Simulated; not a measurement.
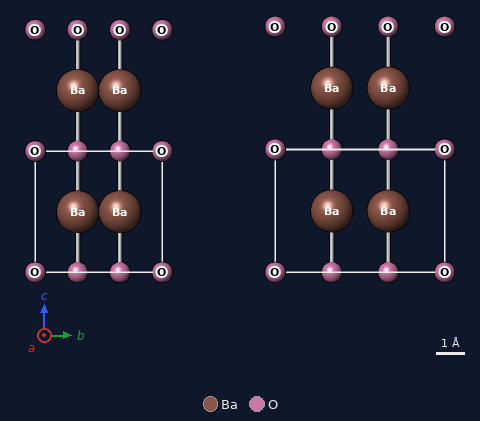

Two geometries of a crystal of Ba₂O₃ (a generated structure, set up in P6/mmm) (coarse preliminary run), drawn at one scale. One is the start of a relaxation, the other its converged end. The picture is a ball-and-stick view of the cell of the calculation, repeated 1 × 1 × 2 with one cell outlined, seen along the a axis.

The calculation used DFT PBE, scalar-relativistic, plane waves, PAW. (plane-wave cutoff 420 eV; k-point mesh 6 × 6 × 4; occupations gaussian; smearing width 0.1 eV; no spin polarisation; cell and atoms relaxed; force threshold 0.04 eV/Å; at most 70 steps)

Q: Which one is relaxed?

A: The right one is the relaxed one. The atoms keep their places relative to the cell (all moves are under 0.005 Å). The volume changes by +80.4 %, with a = b 5.269 → 7.029 Å (+33.4 %), c 4.356 → 4.415 Å (+1.4 %). Among the contacts that change: Ba–Ba 3.042 → 4.058 Å, Ba–O 2.178 → 2.208 Å. The space group stays P6/mmm (No. 191). Over 10 accepted moves (13 points after the start) the energy falls by 435 meV per atom. All forces vanish by symmetry, so only the cell relaxes. The pressure goes from 8.80 to 0.30 GPa. The SCF was repeated 3 times at an unchanged geometry on a basis and grid sized afresh for the cell, which shifted the energy by 72.0 meV per atom at most. The run took 88 s on 1 thread of Intel(R) Xeon(R) Platinum 8259CL CPU @ 2.50GHz (Skylake/Cascade Lake), with other jobs on the host, peak memory 0.53 GiB.
